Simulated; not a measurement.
# Run report: Lu2Se3, single-point calculation

System: Lu2Se3 (P-6m2, 5 atoms in the cell).
Method: DFT, PBE, plane waves, PAW, no spin polarisation.

The structure was made by a generator, so it may or may not be a known phase.

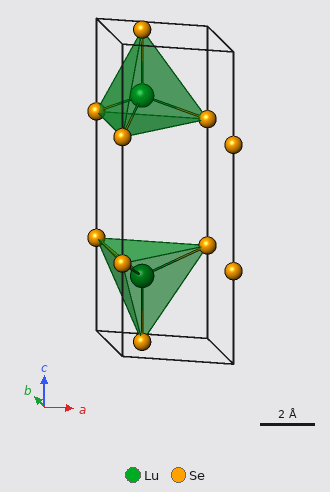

Figure 1. The input geometry (polyhedral view of the cell of the calculation, seen slightly off an axis; polyhedra are completed across the faces of the cell).

### Input
```yaml
crystal:
  lattice:
    - [4.3692434978, 0.0, 0.0]
    - [-2.1846217489, 3.7838758644, 0.0]
    - [0.0, 0.0, 12.0546802226]
  atoms:
    - { symbol: Lu, position: [0.3333333333, 0.6666666667, 0.2111686064] }
    - { symbol: Lu, position: [0.3333333333, 0.6666666667, 0.7888313936] }
    - { symbol: Se, position: [0.0, 0.0, 0.7023946387] }
    - { symbol: Se, position: [0.0, 0.0, 0.2976053613] }
    - { symbol: Se, position: [0.3333333333, 0.6666666667, 0.0] }
basis:
  ecutwfc: 420
kpoints:
  mp_grid: { grid: [6, 6, 4] }
hamiltonian:
  xc: pbe
scf:
  occupations: { method: gaussian, width: 0.02 }
  convergence: { dr2_threshold: 0.0001 }
  mixing: { preconditioner: kerker }
output:
  forces: true
  eigenvalues: true
  stress: true
```

Launched with:
```bash
dft run input.yaml --threads 1 --pin off --max-ram 2560MiB --backend cpu --events-out ev --progress --plain --runs-dir out
```

### What the program printed
```
Warning: scf.convergence.dr2_threshold = 1e-4 eV is looser than this run's default, which is 1e-7 eV or tighter. The error in the forces grows as the threshold's square root, so leave the key out unless less accurate forces are enough
Warning: output.stress: scf.convergence.dr2_threshold = 1e-4 eV is looser than the 5e-10 eV advised for a printed stress (1e-10 eV for each atom of the cell: 5). What an SCF threshold leaves in a stress goes as its square root, and in the free energy as the threshold itself, and one threshold admits the most on a small cell: of the crystals measured, under no hybrid functional and no lock of the moments, on runs that ended without the residual-converged pass, on stresses that held no estimate of that error, the worst erred by over 100 MPa in a component at 1e-7 eV an atom and by under 5 at 1e-10. Set scf.convergence.dr2_threshold to 5e-10 eV or tighter. The threshold is an SCF's pass mark: one that does not reach it within its budget of iterations ends unconverged, or closes short of it on a stop that the run arms, and scf.convergence.dr2_threshold's page says what that costs each kind of run
Engine: dft, x86_64-unknown-linux-gnu
Pseudopotentials: kind: paw
Pseudopotential: Lu, paw, valence charge 25, recommended cutoff 420 eV (normal), Lu.paw
Pseudopotential: Se, paw, valence charge 16, recommended cutoff 420 eV (normal), Se.paw
Functional definition: PBE
  parameter kappa = 0.804
  parameter beta = 0.06672455060314922
  exchange = pbe_x(kappa = kappa, mu = beta*pi^2/3)
  correlation = pbe_c(beta = beta)
Crystal: 5 atoms, lattice volume = 199.296 Å³
Basis set: ecut = 420 eV, 3935 PW (Γ), exchange–correlation on 60×60×162 points (8 copies of the dense FFT grid, shifted against one another)
Bands: 59, of which v1, the nominal top of the filled ones, is band 49 counted from 1 (48 counted from 0)
Symmetry: 12 space group operations
Space group: P-6m2 (ITA 187), of the structure as read, at distance tolerance 5.8e-5 Å
k-points: 21 of 144 (time reversal used)
Non-local potential: Lu, projectors of the file, l = 0: 3, l = 1: 2, l = 2: 2, l = 3: 3
Non-local potential: Se, projectors of the file, l = 0: 2, l = 1: 2, l = 2: 3, l = 3: 1
PAW form: soft (Blöchl's): semilocal exchange-correlation on the pseudo side does not see the compensation charge
PAW one-centre angular grid: Lu, 590 points (default); XC on 64 Gauss nodes
PAW one-centre angular grid: Se, 590 points (default); XC on 64 Gauss nodes
Initial density: superposition of atomic densities (neutral atoms: chi_scale 0, normalization atom), corrected by the library's trained network
Initial wavefunctions: pseudopotential atomic-orbital guess
Functional: x = pbe(κ = 0.804, μ = 0.2195149727645171), c = pbe(β = 0.06672455060314922)
SCF iter   1: F=—  HF=-45879.180425 eV  |F-HF|=—  |Δ(HF+E_count)|=         —  Δρ=2.67e-3  dr2=7.10e-2  ethr=1.77e-3  ⟨swp⟩=6.3  Hψ=5121  notcnv=0  defer=2
SCF iter   2: F=—  HF=-45879.172931 eV  |F-HF|=—  |Δ(HF+E_count)|=   7.49e-3  Δρ=1.41e-3  dr2=3.97e-2  ethr=7.25e-5  ⟨swp⟩=3.0  Hψ=2732  notcnv=0  defer=63
SCF iter   3: F=—  HF=-45879.168049 eV  |F-HF|=—  |Δ(HF+E_count)|=   4.88e-3  Δρ=7.25e-4  dr2=1.59e-2  ethr=4.05e-5  ⟨swp⟩=4.0  Hψ=1637  notcnv=0  defer=42
automatic band count: iteration 3 solves 58 bands in place of 59: the levels show a gap, and the empty bands left out lie too high to hold charge; the band table lists the bands solved (type scf.n_extra_bands for more)
SCF iter   4: F=—  HF=-45879.166578 eV  |F-HF|=—  |Δ(HF+E_count)|=   1.47e-3  Δρ=6.71e-4  dr2=6.84e-3  ethr=1.62e-5  ⟨swp⟩=3.7  Hψ=1987  notcnv=0  defer=42
SCF iter   5: F=—  HF=-45879.165858 eV  |F-HF|=—  |Δ(HF+E_count)|=   7.19e-4  Δρ=5.04e-4  dr2=3.96e-3  ethr=6.98e-6  ⟨swp⟩=3.0  Hψ=2088  notcnv=0  defer=53
SCF iter   6: F=—  HF=-45879.164728 eV  |F-HF|=—  |Δ(HF+E_count)|=   1.13e-3  Δρ=4.07e-4  dr2=1.10e-3  ethr=4.04e-6  ⟨swp⟩=2.3  Hψ=1801  notcnv=0  defer=32
automatic band count: iteration 6 solves 57 bands in place of 58: the levels show a gap, and the empty bands left out lie too high to hold charge; the band table lists the bands solved (type scf.n_extra_bands for more)
SCF iter   7: F=—  HF=-45879.164751 eV  |F-HF|=—  |Δ(HF+E_count)|=   2.32e-5  Δρ=1.77e-4  dr2=3.05e-4  ethr=1.12e-6  ⟨swp⟩=2.0  Hψ=1748  notcnv=0  defer=32
SCF iter   8: F=-45879.164654 eV  HF=-45879.164731 eV  |F-HF|=7.67e-5  |Δ(HF+E_count)|=   1.99e-5  Δρ=1.07e-4  dr2=9.51e-5  ethr=1.02e-7  ⟨swp⟩=11.6  Hψ=7433  notcnv=0
solved again in the potential of the output density, the published upper band edge moves by more than its bar of 0.0100 eV — the edges read 4.853 and 6.585 eV as published, apart by 1.732 eV, and 4.845 and 6.575 eV there, apart by 1.731 eV (bands.shift_under_output_density in the report); what that solve read of every published level stands there too (table_levels), under no notice of its own; the gap depends on these edges, and so does fermi_energy_ev where the fill places it by them, and anything measured from that level: a work function, a level alignment, the zero of a density of states (output.eigenvalues, Limitations)
SCF 1 converged in 8 iterations: F = -45879.164654 eV  dr2 = 9.51e-5
  greatest PAW one-centre occupation: 1.000 electrons in one spin orbital (limit 2), on the Se atom at site 4 (counted from 0), in its partial waves of l = 2
SCF converged after 8 iterations
Free energy (F): -45879.164654 eV
Harris-Foulkes:  -45879.164731 eV  (|F-HF|=7.67e-5)
Internal energy: -45879.164654 eV  (E = F + TS)
E sigma→0 (E₀):  -45879.164654 eV
Fermi energy:    5.719221 eV
--- Per-component energies (eV) ---
  E_band       = -1698.168833
  E_kinetic    = 1191.845717
  E_local      = -28756.610885  (includes V_loc(G=0)·N_el)
  E_nonlocal   = -636.117608
  E_hartree    = 12973.406351
  E_xc         = -749.407632
  E_vxc        = -811.322472  (∫ρ·V_xc dr)
  E_paw        = -20480.319003  (= ΣΔE_a)
  E_vpaw       = 1366.419446  (= ΣTr[D̂ρ^β])
  E_aug_tail   = -0.001718  (compensation charges beyond the density's cutoff)
  E_ewald      = -9421.959878
  E_smearing   = -0.000000  (= −TS)
  E_closure    = -0.000000  (closes the sum)
  Σ components = -45879.164654   (vs F -45879.164654, Δ=0.00e0)
--- Forces (eV/Å), atoms counted from 1 ---
  atom   1  Lu    -0.00000000     0.00000000    -0.00300832
  atom   2  Lu     0.00000000     0.00000000     0.00300832
  atom   3  Se    -0.00000000    -0.00000000     0.00142742
  atom   4  Se    -0.00000000    -0.00000000    -0.00142742
  atom   5  Se     0.00000000    -0.00000000    -0.00000000
  max |Σ_I F_I| component: 4.76e-16 eV/Å
--- Stress (GPa, compression-positive) ---
        0.011156       0.000000      -0.000000
        0.000000       0.011156      -0.000000
       -0.000000      -0.000000       0.018319
  P = ⅓ Tr σ = 0.0135 GPa (0.135 kbar)
--- Band table (eV; the first three rows and the last of 21) ---
  k-point 0: bands = ["-51.1818", "-51.1816", "-41.8041", "-41.8041", "-41.8041", "-41.8041", "-41.7799", "-41.7799", "-41.7799", "-41.7799", "-41.7719", "-41.7719", "-40.8825", "-40.8599", "-40.8599", "-40.8405", "-40.8405", "-21.8907", "-21.8907", "-21.8902", "-21.8902", "-21.8675", "-21.8613", "-7.4308", "-7.3866", "-6.2398", "0.0624", "0.0670", "0.0717", "0.0717", "0.0719", "0.0719", "0.0858", "0.0858", "0.0863", "0.1089", "0.1089", "0.1163", "0.1163", "0.1294", "2.0881", "2.3490", "2.6567", "2.6567", "2.6743", "2.6743", "2.8598", "4.8528", "4.8528", "7.0163", "7.8518", "7.8518", "7.9980", "8.3785", "8.3785", "9.0421", "10.0394"]
  k-point 1: bands = ["-51.1818", "-51.1816", "-41.8041", "-41.8041", "-41.8041", "-41.8041", "-41.7799", "-41.7799", "-41.7799", "-41.7799", "-41.7719", "-41.7719", "-40.8825", "-40.8599", "-40.8599", "-40.8405", "-40.8405", "-21.8907", "-21.8907", "-21.8902", "-21.8902", "-21.8675", "-21.8613", "-7.4262", "-7.3914", "-6.2395", "0.0622", "0.0675", "0.0717", "0.0717", "0.0719", "0.0719", "0.0857", "0.0858", "0.0858", "0.1089", "0.1089", "0.1163", "0.1163", "0.1296", "2.0504", "2.4365", "2.6592", "2.6592", "2.6717", "2.6717", "2.8025", "4.8529", "4.8529", "7.1400", "7.8355", "7.8473", "7.8473", "8.3861", "8.3861", "9.0831", "9.9769"]
  k-point 2: bands = ["-51.1818", "-51.1816", "-41.8041", "-41.8041", "-41.8041", "-41.8041", "-41.7799", "-41.7799", "-41.7799", "-41.7799", "-41.7719", "-41.7719", "-40.8825", "-40.8599", "-40.8599", "-40.8405", "-40.8405", "-21.8907", "-21.8907", "-21.8902", "-21.8902", "-21.8675", "-21.8613", "-7.4198", "-7.3981", "-6.2392", "0.0620", "0.0681", "0.0718", "0.0718", "0.0719", "0.0719", "0.0851", "0.0858", "0.0858", "0.1089", "0.1089", "0.1163", "0.1163", "0.1297", "2.0228", "2.5503", "2.6646", "2.6646", "2.6663", "2.6663", "2.7088", "4.8530", "4.8530", "7.3904", "7.5492", "7.8429", "7.8429", "8.3935", "8.3935", "9.1276", "9.9120"]
  k-point 20: bands = ["-51.1812", "-51.1810", "-41.8040", "-41.8040", "-41.8038", "-41.8038", "-41.7800", "-41.7800", "-41.7798", "-41.7798", "-41.7719", "-41.7719", "-40.8824", "-40.8600", "-40.8600", "-40.8405", "-40.8405", "-21.9311", "-21.9306", "-21.9147", "-21.9142", "-21.8596", "-21.8536", "-7.0352", "-7.0253", "-6.0946", "0.0040", "0.0316", "0.0718", "0.0739", "0.0766", "0.0947", "0.0963", "0.0965", "0.1016", "0.1030", "0.1104", "0.1110", "0.1117", "0.1271", "1.6801", "2.0584", "2.1335", "2.1581", "3.0141", "3.1497", "3.2121", "3.6254", "4.1987", "6.5852", "7.0801", "7.7855", "8.3194", "8.4166", "8.4222", "9.3011", "9.9951"]
```

### Summary

```json
{"quantity": "outcome", "value": "converged"}
{"quantity": "space group (tolerance 0.01 Å)", "value": "P-6m2 (187)"}
{"quantity": "electrons treated", "value": "98"}
{"quantity": "free energy", "value": "−45879.1647 eV"}
{"quantity": "Fermi energy", "value": "5.719 eV"}
{"quantity": "gap on the k-point mesh", "value": "1.73 eV"}
{"quantity": "pressure", "value": "0.01 GPa"}
{"quantity": "largest force (length of the vector)", "value": "0.003 eV/Å"}
{"quantity": "hardware", "value": "1 thread of Intel Xeon @ 2.90GHz (Ice Lake), 16 GiB of memory available, shared host"}
{"quantity": "wall time", "value": "17 s"}
{"quantity": "peak memory", "value": "0.56 GiB"}
```

Settings chosen away from the usual ones: scf.convergence.dr2_threshold set to 0.0001; scf.mixing.preconditioner set to kerker. These settings are looser than, or depart from, a standard set-up, so the numbers are not reference values for this system. Notes on the run: the SCF threshold is loose for the printed forces; the SCF threshold is looser than advised for the printed stress.
